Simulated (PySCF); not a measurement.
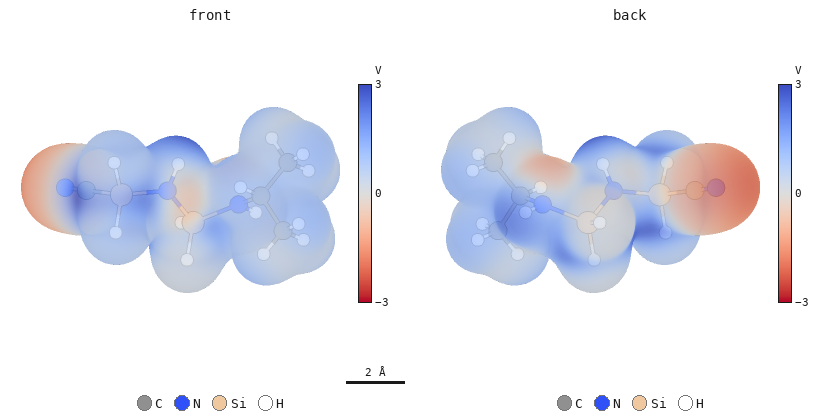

*C$_{4}$H$_{13}$N$_{3}$Si$_{2}$ (SMILES CC(C)N[SiH2]N[SiH2]C#N). The molecular electrostatic potential painted on the density surface at 0.004 e/bohr³, seen from the front and from behind; the colour scale runs from red (negative) to blue (positive).*

Geometry: GFN2-xTB.

Computed with PBE0/pcSseg-1, SCF density, gas phase, non-relativistic (PySCF 2.14.0).

```xyz
22

C    -2.5035    0.0137    1.3977
C    -1.6365   -0.0173    0.1392
C    -2.4965   -0.2467   -1.1050
N    -0.6128   -1.0324    0.2797
Si    0.9424   -0.9537   -0.4383
N     1.5884    0.5724    0.0977
Si    3.0334    1.3612   -0.3987
C     4.5458    0.4293    0.2025
N     5.4600   -0.1501    0.5792
H    -1.8817    0.1549    2.2783
H    -3.2247    0.8252    1.3435
H    -3.0432   -0.9256    1.5037
H    -1.1186    0.9416    0.0359
H    -3.0190   -1.1989   -1.0306
H    -3.2326    0.5461   -1.2116
H    -1.8683   -0.2661   -1.9919
H    -1.0236   -1.9482    0.3820
H     1.6577   -2.1148    0.0884
H     1.0218   -0.8854   -1.9033
H     1.2156    0.8707    0.9856
H     3.0693    2.6788    0.2369
H     3.1164    1.3647   -1.8571
```

**Where is the surface potential most negative and most positive?**

The most negative region (about −2.1 V, or −48 kcal/mol for a unit charge) lies over N9, the most positive (about +2.6 V, or +60 kcal/mol for a unit charge) over Si5, Si7 and H20. N9 is a likely acceptor of a hydrogen bond.

Cost: the PBE0/pcSseg-1 NMR shielding run behind this (22 atoms in its input) took 1.9 min on one thread of Arm Neoverse N1, with a peak memory of 1.1 GiB. The host was shared with other jobs.
